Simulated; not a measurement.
# Random alloy of the diamond Si-Ge line, x = 0.625 (64 atoms): geometry optimisation

Wanted: the relaxed structure of random alloy of the diamond Si-Ge line, x = 0.625 (64 atoms) and its electronic structure.

Method: Kohn-Sham DFT, PBE, PAW (set soft_2), plane waves.

**1. Starting point**

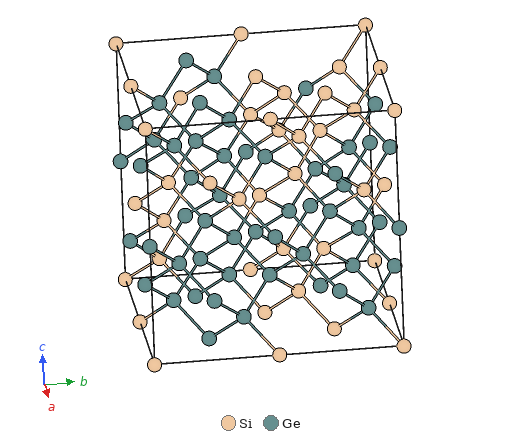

The starting structure, seen slightly off an axis (silicon light orange, germanium teal). Bonds to atoms that aren't drawn are left out. Some periodic images of atoms are drawn too.

The cell holds 64 atoms: 24 Si and 40 Ge. Cell: a = 11.302 Å, b = 11.302 Å, c = 11.302 Å, α = 90.0°, β = 90.0°, γ = 90.0°. It derives from Si (diamond Si-Ge) and Ge, repeated 2×2×2. Diamond Si-Ge: 64 atoms, 40 of 64 Si sites given to Ge at random, cell and internal coordinates interpolated linearly between the end members (Vegard's rule); not relaxed, displaced by a Gaussian of 0.02 Å. Lattice constants are starting values near those of PBE.

What the set-up can't give: The host structure and its lattice constant were typed by rule, without a check against the phase diagram. Only the Γ point is sampled in the main run, in a cell whose shortest periodic width is 11 Å.

**2. Single point at the start**

The forces at the start show how far the geometry lies from a minimum of this functional.

File input.yaml:

```yaml
crystal:
  lattice:
    - [11.30175, 0.0, 0.0]
    - [0.0, 11.30175, 0.0]
    - [0.0, 0.0, 11.30175]
  atoms:
    - { symbol: Si, position: [0.00287, 0.99892, 0.99907] }
    - { symbol: Si, position: [0.1231, 0.12653, 0.12093] }
    - { symbol: Ge, position: [0.00309, 0.24865, 0.25056] }
    - { symbol: Ge, position: [0.12456, 0.37759, 0.37135] }
    - { symbol: Ge, position: [0.24943, 0.99932, 0.25201] }
    - { symbol: Si, position: [0.37305, 0.12469, 0.37345] }
    - { symbol: Ge, position: [0.25007, 0.25103, 0.99805] }
    - { symbol: Ge, position: [0.37703, 0.3766, 0.12589] }
    - { symbol: Ge, position: [0.00159, 0.99879, 0.49978] }
    - { symbol: Ge, position: [0.12334, 0.12453, 0.62594] }
    - { symbol: Si, position: [0.99878, 0.2493, 0.74878] }
    - { symbol: Ge, position: [0.1235, 0.37381, 0.87498] }
    - { symbol: Ge, position: [0.24802, 0.00041, 0.75294] }
    - { symbol: Ge, position: [0.37631, 0.12466, 0.87343] }
    - { symbol: Ge, position: [0.24868, 0.253, 0.50009] }
    - { symbol: Ge, position: [0.37387, 0.37534, 0.62872] }
    - { symbol: Si, position: [0.00021, 0.50109, 0.00053] }
    - { symbol: Si, position: [0.12438, 0.62298, 0.12438] }
    - { symbol: Ge, position: [0.99963, 0.75104, 0.25148] }
    - { symbol: Ge, position: [0.12665, 0.87551, 0.37657] }
    - { symbol: Ge, position: [0.24866, 0.50222, 0.25091] }
    - { symbol: Ge, position: [0.37447, 0.62586, 0.37487] }
    - { symbol: Ge, position: [0.252, 0.75269, 0.00387] }
    - { symbol: Ge, position: [0.37253, 0.87244, 0.12411] }
    - { symbol: Ge, position: [0.00028, 0.50155, 0.50056] }
    - { symbol: Si, position: [0.12142, 0.62446, 0.62647] }
    - { symbol: Ge, position: [0.00041, 0.75135, 0.74961] }
    - { symbol: Si, position: [0.12464, 0.87533, 0.87573] }
    - { symbol: Si, position: [0.25035, 0.50021, 0.74881] }
    - { symbol: Si, position: [0.37567, 0.62522, 0.877] }
    - { symbol: Ge, position: [0.25212, 0.75033, 0.49934] }
    - { symbol: Ge, position: [0.37387, 0.87575, 0.62514] }
    - { symbol: Si, position: [0.49939, 8.0e-05, 0.9989] }
    - { symbol: Ge, position: [0.62624, 0.12421, 0.12717] }
    - { symbol: Ge, position: [0.50071, 0.25105, 0.24806] }
    - { symbol: Ge, position: [0.6253, 0.37631, 0.37331] }
    - { symbol: Ge, position: [0.74953, 6.0e-05, 0.24757] }
    - { symbol: Ge, position: [0.87556, 0.1265, 0.37348] }
    - { symbol: Ge, position: [0.75062, 0.24768, 0.99993] }
    - { symbol: Ge, position: [0.87214, 0.37698, 0.12572] }
    - { symbol: Si, position: [0.49996, 0.99863, 0.50225] }
    - { symbol: Si, position: [0.62848, 0.12171, 0.62719] }
    - { symbol: Ge, position: [0.50288, 0.2506, 0.74788] }
    - { symbol: Ge, position: [0.62653, 0.37468, 0.87393] }
    - { symbol: Ge, position: [0.74782, 0.00097, 0.7514] }
    - { symbol: Ge, position: [0.8739, 0.12592, 0.87297] }
    - { symbol: Ge, position: [0.75142, 0.25008, 0.49967] }
    - { symbol: Si, position: [0.87482, 0.37654, 0.62633] }
    - { symbol: Si, position: [0.50094, 0.50024, 0.00014] }
    - { symbol: Si, position: [0.62609, 0.62541, 0.12621] }
    - { symbol: Si, position: [0.49945, 0.74569, 0.25184] }
    - { symbol: Ge, position: [0.62887, 0.87578, 0.37482] }
    - { symbol: Ge, position: [0.74976, 0.49979, 0.25003] }
    - { symbol: Ge, position: [0.87301, 0.62408, 0.37324] }
    - { symbol: Si, position: [0.75044, 0.74948, 0.00088] }
    - { symbol: Ge, position: [0.87469, 0.87675, 0.12538] }
    - { symbol: Si, position: [0.50388, 0.49664, 0.49886] }
    - { symbol: Si, position: [0.6266, 0.62947, 0.62456] }
    - { symbol: Si, position: [0.50008, 0.7496, 0.75236] }
    - { symbol: Si, position: [0.62449, 0.8762, 0.87443] }
    - { symbol: Ge, position: [0.74775, 0.50055, 0.75089] }
    - { symbol: Si, position: [0.87729, 0.6248, 0.87391] }
    - { symbol: Ge, position: [0.751, 0.75043, 0.5005] }
    - { symbol: Si, position: [0.87487, 0.87705, 0.62565] }
kpoints:
  mp_grid: { grid: [1, 1, 1] }
hamiltonian:
  xc: pbe
scf:
  occupations: { method: fermi_dirac, width: 0.025 }
output:
  forces: true
```

Command:

```
$ dft run input.yaml --threads 4 --pin off --max-ram 8192MiB --backend cpu --events-out ev --progress --plain --runs-dir out
```

Numbers of over 12 decimals in the logs are rounded to 6 here.

Output:

```text
Engine: dft, aarch64-unknown-linux-gnu
Pseudopotentials: kind: paw
Pseudopotential: Si, paw, valence charge 4, recommended cutoff 420 eV (normal), Si.paw
Pseudopotential: Ge, paw, valence charge 14, recommended cutoff 420 eV (normal), Ge.paw
[... 5 lines on functional and potentials left out ...]
Crystal: 64 atoms, lattice volume = 1443.567 Å³
Basis set: ecut = 420 eV, 28257 PW (Γ), exchange–correlation on 160×160×160 points (8 copies of the dense FFT grid, shifted against one another)
Bands: 392, of which v1, the nominal top of the filled ones, is band 328 counted from 1 (327 counted from 0)
Symmetry: 1 space group operations
Space group: P1 (ITA 1), of the structure as read, at distance tolerance 1.1e-4 Å
k-points: 1
[... 5 lines on functional and potentials left out ...]
Initial density: superposition of atomic densities (neutral atoms: chi_scale 0, normalization atom), corrected by the library's trained network
Initial wavefunctions: pseudopotential atomic-orbital guess
Functional: x = pbe(κ = 0.804, μ = 0.219515), c = pbe(β = 0.066725)
SCF iter   1: F=—  HF=-187048.702935 eV  |F-HF|=—  |Δ(HF+E_count)|=         —  Δρ=2.06e-3  dr2=7.82e-2  ethr=1.77e-3  ⟨swp⟩=5.0  Hψ=1373  notcnv=0  defer=32
preconditioner: auto → Resta (q_TF=auto, 2.392 Å⁻¹)  ε∞=2.6  [insulator: Δε(μ)=0.360 eV  Ē_g=19.651 eV  σ=0.025 eV  W_gap=1.00  n_scr=340 (ndim 8)  ℏωp=25.0 eV  f_vac=0.024  D(μ)=0.16/eV (n_scr^D=0)  ε∞_Penn≈2.6]
SCF iter   2: F=—  HF=-187048.676360 eV  |F-HF|=—  |Δ(HF+E_count)|=   2.66e-2  Δρ=9.88e-4  dr2=1.98e-2  ethr=1.19e-5  ⟨swp⟩=2.0  Hψ=779  notcnv=0  defer=35
SCF iter   3: F=—  HF=-187048.672998 eV  |F-HF|=—  |Δ(HF+E_count)|=   3.36e-3  Δρ=5.60e-4  dr2=6.76e-3  ethr=3.02e-6  ⟨swp⟩=2.0  Hψ=675  notcnv=0  defer=23
automatic band count: iteration 3 solves 380 bands in place of 392: the levels show a gap, and the empty bands left out lie too high to hold charge; the band table lists the bands solved (type scf.n_extra_bands for more)
SCF iter   4: F=—  HF=-187048.672979 eV  |F-HF|=—  |Δ(HF+E_count)|=   1.92e-5  Δρ=1.44e-4  dr2=3.10e-4  ethr=1.03e-6  ⟨swp⟩=2.0  Hψ=428  notcnv=0  defer=23
SCF iter   5: F=—  HF=-187048.673025 eV  |F-HF|=—  |Δ(HF+E_count)|=   4.59e-5  Δρ=5.76e-5  dr2=1.84e-4  ethr=4.73e-8  ⟨swp⟩=2.0  Hψ=675  notcnv=0  defer=23
SCF iter   6: F=—  HF=-187048.673031 eV  |F-HF|=—  |Δ(HF+E_count)|=   6.20e-6  Δρ=3.02e-5  dr2=1.29e-5  ethr=2.80e-8  ⟨swp⟩=2.0  Hψ=608  notcnv=0  defer=23
SCF iter   7: F=—  HF=-187048.673537 eV  |F-HF|=—  |Δ(HF+E_count)|=   5.06e-4  Δρ=9.67e-6  dr2=3.78e-6  ethr=1.96e-9  ⟨swp⟩=2.0  Hψ=675  notcnv=0  defer=23
SCF iter   8: F=—  HF=-187048.673537 eV  |F-HF|=—  |Δ(HF+E_count)|=   3.73e-7  Δρ=4.76e-6  dr2=3.66e-7  ethr=5.76e-10  ⟨swp⟩=2.0  Hψ=434  notcnv=0  defer=23
SCF iter   9: F=-187048.673537 eV  HF=-187048.673537 eV  |F-HF|=1.25e-9  |Δ(HF+E_count)|=   1.38e-8  Δρ=1.27e-6  dr2=4.42e-8  ethr=1.52e-11  ⟨swp⟩=4.0  Hψ=1141  notcnv=0
SCF 1 converged in 9 iterations: F = -187048.673537 eV  dr2 = 4.42e-8
  greatest PAW one-centre occupation: 0.998 electrons in one spin orbital (limit 2), on the Ge atom at site 36 (counted from 0), in its partial waves of l = 2
SCF converged after 9 iterations
Free energy (F): -187048.673537 eV
Harris-Foulkes:  -187048.673537 eV  (|F-HF|=1.25e-9)
Internal energy: -187048.672622 eV  (E = F + TS)
E sigma→0 (E₀):  -187048.673080 eV
Entropy (-TS):   -0.000915 eV (-0.014 meV/atom)
Fermi energy:    7.541576 eV
--- Per-component energies (eV) ---
  E_band       = -6324.871467
  E_kinetic    = 5411.604007
  E_local      = -116668.690465  (includes V_loc(G=0)·N_el)
  E_nonlocal   = 17376.498668
  E_hartree    = 51936.512040
  E_xc         = -4330.043442
  E_vxc        = -3685.070513  (∫ρ·V_xc dr)
  E_paw        = -93130.026187  (= ΣΔE_a)
  E_vpaw       = -12632.262930  (= ΣTr[D̂ρ^β])
  E_aug_tail   = 0.012660  (compensation charges beyond the density's cutoff)
  E_ewald      = -47644.539903
  E_smearing   = -0.000915  (= −TS)
  E_closure    = 0.000000  (closes the sum)
  Σ components = -187048.673537   (vs F -187048.673537, Δ=0.00e0)
--- Forces (eV/Å), atoms counted from 1 ---
  atom   1  Si    -0.09024304     0.21184768    -0.10122258
  atom   2  Si     0.25138187    -0.45994187     0.14058961
  atom   3  Ge    -0.21402520     0.07146544    -0.66601249
  atom   4  Ge     0.03308288    -0.13475295     0.53736223
  atom   5  Ge    -0.12568325     0.64903924    -0.57148307
  atom   6  Si     0.54904741     0.00020802     0.56731279
  atom   7  Ge     0.00786019    -0.26801775     0.40143622
  atom   8  Ge    -0.15822404     0.26698479    -0.40700515
  atom   9  Ge    -0.55478563    -0.00481653     0.23998806
  atom  10  Ge    -0.04456341     0.35683464     0.09930504
  atom  11  Si    -0.25731375     0.39458730    -0.17035950
  atom  12  Ge    -0.19950198     0.45228719    -0.39277183
  atom  13  Ge    -0.11418566    -0.25183764    -0.06358592
  atom  14  Ge     0.27076186    -0.04682328     0.31681645
[...]
atom  63  Ge     0.18946330     0.12968603     0.42039513
  atom  64  Si    -0.01814763    -0.10218853    -0.01919197
  max |Σ_I F_I| component: 1.96e-5 eV/Å
```

Elapsed: 11 s, on 4 threads of Arm Neoverse V2, shared host; peak memory 1.8 GiB; 43 s of CPU time.

Numbers from this run:

```
free energy            : -187048.6735 eV
free energy per atom   : -2922.6355 eV/atom
SCF cycles             : 9
r.m.s. force component : 0.3859 eV/Å
longest force          : 1.531 eV/Å
Fermi energy           : 7.542 eV
```

The r.m.s. force component of 0.39 eV/Å sets the starting point.

Length of the force by element:

```csv
element,coordination,atoms,mean length of the force (eV/Å),spread,least,most
Ge,all,40,0.645,0.281,0.180,1.53
Si,all,24,0.549,0.255,0.105,1.02
```

**3. Cell and atoms relaxed**

The cell is relaxed with the atoms, since the starting lattice needn't suit this functional.

input.yaml, as its differences from that of step 2:

```diff
@@ -15 +15,5 @@
   forces: true
+relax:
+  f_tol: 0.04
+  max_steps: 150
+  cell: {}
```

Output:

```text
[...]
Crystal: 64 atoms, lattice volume = 1443.567 Å³
Basis set: ecut = 420 eV, 28257 PW (Γ), exchange–correlation on 160×160×160 points (8 copies of the dense FFT grid, shifted against one another)
Bands: 394, of which v1, the nominal top of the filled ones, is band 328 counted from 1 (327 counted from 0)
Symmetry: 1 space group operations
[...]
k-points: 1
[...]
SCF iter   1: F=—  HF=-187048.702903 eV  |F-HF|=—  |Δ(HF+E_count)|=         —  Δρ=2.06e-3  dr2=7.82e-2  ethr=1.77e-3  ⟨swp⟩=5.0  Hψ=1383  notcnv=0  defer=34
[...]
SCF iter   9: F=-187048.673537 eV  HF=-187048.673537 eV  |F-HF|=4.77e-9  |Δ(HF+E_count)|=   2.33e-8  Δρ=1.33e-6  dr2=4.32e-8  ethr=1.52e-11  ⟨swp⟩=4.0  Hψ=1158  notcnv=0
SCF 1 converged in 9 iterations: F = -187048.673537 eV  dr2 = 4.32e-8
[...]
relax step   1: F+E_penalty+E_count = -187048.67353738 eV  Δ(F+E_penalty+E_count) = +0.000e0 eV  max|allowed force component| = 1.208e0 eV/Å  Δτ_max = 0.0000 Å  P = -0.102 GPa  Ω = 1443.567 Å³  (9 SCF iters, dr2 threshold 1.00e-7 eV, accepted)
[...]
relax step   2: F+E_penalty+E_count = -187049.72995491 eV  Δ(F+E_penalty+E_count) = -1.056e0 eV  max|allowed force component| = 2.025e-1 eV/Å  Δτ_max = 0.1279 Å  P = +0.025 GPa  Ω = 1437.963 Å³  energy of the carried Pulay correction = +7.988e-4 eV  (8 SCF iters, dr2 threshold 6.40e-6 eV, accepted)
[...]
relax step   3: F+E_penalty+E_count = -187049.78332367 eV  Δ(F+E_penalty+E_count) = -5.337e-2 eV  max|allowed force component| = 1.918e-2 eV/Å  Δτ_max = 0.0264 Å  P = -0.000 GPa  Ω = 1438.474 Å³  energy of the carried Pulay correction = +7.258e-4 eV  (6 SCF iters, dr2 threshold 2.56e-6 eV, accepted)
[...]
relax step   4: F+E_penalty+E_count = -187049.78231766 eV  Δ(F+E_penalty+E_count) = +1.006e-3 eV  max|allowed force component| = 1.924e-2 eV/Å  Δτ_max = 0.0000 Å  P = -0.001 GPa  Ω = 1438.474 Å³  stress off target by 1.84e-2 GPa  SCF on the basis re-selected at this cell (its energy is not comparable with the rows above)  (6 SCF iters)
basis re-selected at this cell: Δ(F+E_penalty+E_count) = +1.006e-3 eV, ΔP = -0.000 GPa vs the last step (what re-selecting the basis moved, of the pressure what is left beyond the Pulay correction that the steps carried, after the strain that the cell walked since its last selection, [...]
SCF converged after 6 iterations
Free energy (F): -187049.782318 eV
[...]
Internal energy: -187049.781258 eV  (E = F + TS)
E sigma→0 (E₀):  -187049.781788 eV
Entropy (-TS):   -0.001060 eV (-0.017 meV/atom)
Fermi energy:    7.549807 eV
[...]
--- Forces (eV/Å), atoms counted from 1 ---
  atom   1  Si     0.00022365     0.00102385     0.01061350
  atom   2  Si     0.00063229    -0.00150042    -0.00009355
  atom   3  Ge    -0.00057316    -0.00309876    -0.00285487
  atom   4  Ge    -0.00796220     0.00381415     0.00630748
  atom   5  Ge    -0.00122346    -0.00060939    -0.00093271
  atom   6  Si    -0.00023164    -0.00147864    -0.00083150
  atom   7  Ge    -0.00333727     0.00230518     0.00439925
  atom   8  Ge    -0.00257869    -0.00607492    -0.00088526
  atom   9  Ge     0.00189987    -0.00114725    -0.01043536
  atom  10  Ge     0.00081729     0.00267254     0.00089595
  atom  11  Si    -0.01069246     0.00735388    -0.00619427
  atom  12  Ge    -0.00129717     0.00444316    -0.00590680
  atom  13  Ge     0.00587868    -0.00429007    -0.00140446
  atom  14  Ge    -0.00476578     0.00407249     0.00108976
[...]
atom  63  Ge     0.00875066    -0.00167544    -0.00316455
  atom  64  Si    -0.00883777     0.00256133     0.00545670
  max |Σ_I F_I| component: 1.13e-6 eV/Å
--- Stress (GPa, compression-positive) ---
        0.006712      -0.009980       0.011915
       -0.009980      -0.003408       0.004581
        0.011915       0.004581      -0.004957
  P = ⅓ Tr σ = -0.0006 GPa (-0.006 kbar)
--- Relaxed structure (3 steps of the walk, 3 accepted, 1 SCFs on fresh bases) ---
  F+E_penalty+E_count = -187049.78231766 eV   max|allowed force component| = 1.924e-2 eV/Å   (the final SCF, on the basis selected at the relaxed cell)
  cell:  # Å, volume = 1438.4742 Å³
    - [11.284585, 0.000787513, -0.00264079]
    - [0.000787513, 11.289626, -0.00177819]
    - [-0.00264079, -0.00177819, 11.291119]
  atoms:
    - { symbol: Si, position: [0.00411101, 0.999509, 0.998651] }
    - { symbol: Si, position: [0.124548, 0.122519, 0.122576] }
    - { symbol: Ge, position: [0.00179541, 0.248179, 0.246519] }
    - { symbol: Ge, position: [0.126270, 0.374678, 0.374261] }
[...]
- { symbol: Si, position: [0.873466, 0.873125, 0.627604] }
```

Elapsed: 46 s, on 4 threads; peak memory 1.8 GiB.

The steps of the relaxation:

```csv
step,energy less that of the first step (eV),largest force component (eV/Å),pressure (GPa),volume (Å³)
1,0.0000,1.2085,-0.10,1443.57
2,-1.0564,0.2025,0.03,1437.96
3,-1.1098,0.0192,0.00,1438.47
4*,-1.1088,0.0192,0.00,1438.47
```

Relaxation steps marked * repeat the geometry before them on a plane-wave basis chosen anew for their cell, so energy and pressure can jump there.

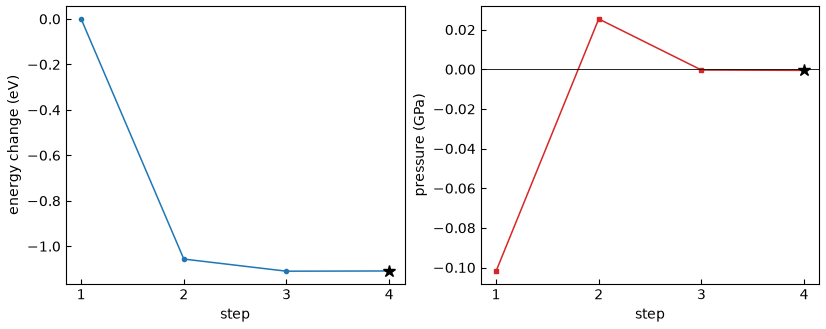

Energy and pressure along the relaxation. Stars mark steps on a basis chosen anew.

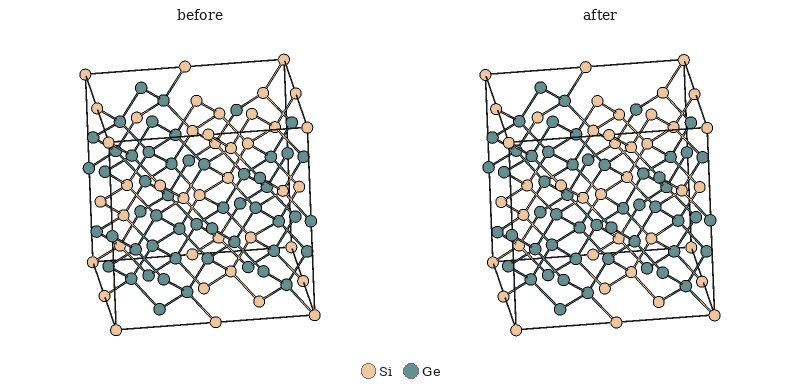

Before and after, at one scale. Bonds to atoms that aren't drawn are left out.

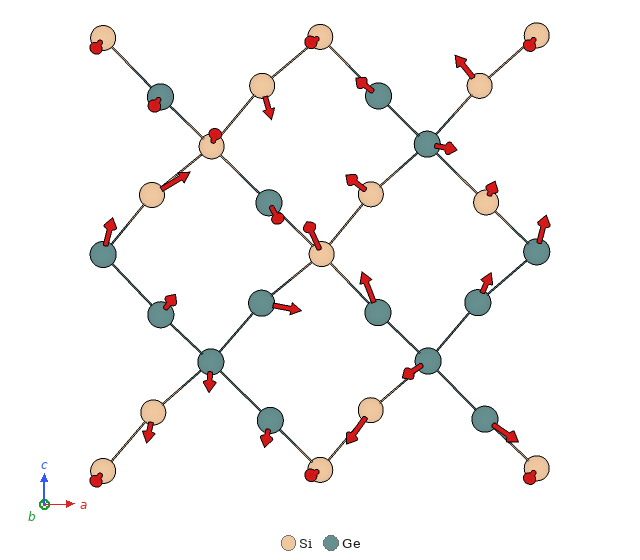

Displacements in the relaxation, exaggerated, measured against the changing cell; the longest in the cell stands for 0.10 Å. Drawn is a slice 5 Å thick, seen along the normal of the ac plane.

```csv
cell as run,before,after,change
a (Å),11.302,11.285,-0.2 %
b (Å),11.302,11.290,-0.1 %
c (Å),11.302,11.291,-0.1 %
α (°),90.00,90.02,+0.0 %
β (°),90.00,90.03,+0.0 %
volume (Å³/atom),22.56,22.48,-0.4 %
```

The atoms that moved most (Å, as changes of fractional coordinates times the final cell):

```csv
atom,dx,dy,dz,length
Si57,-0.020,0.090,0.049,0.105
Ge23,-0.031,-0.058,-0.080,0.103
Ge52,-0.088,-0.009,0.007,0.089
Ge56,0.005,-0.031,-0.077,0.083
Si50,-0.038,0.037,-0.060,0.080
Ge16,0.023,0.061,-0.039,0.076
Ge19,0.023,-0.038,-0.061,0.076
Ge12,-0.008,0.071,-0.026,0.076
```

The relaxation changed the energy by -17.3 meV/atom, and atoms moved by 0.061 Å r.m.s., 0.10 Å at most.

(Continued in part 2 of 3.)

[Logs are printed without paths, hosts, clocks, repeated set-up lines and the standing remarks that a program may print on its own settings, such as how far it seeks lower states.]

[Hosts, paths, dates, database ids (printed as entryN), source tags and the programs' standing remarks are cut or masked in the printed files.]
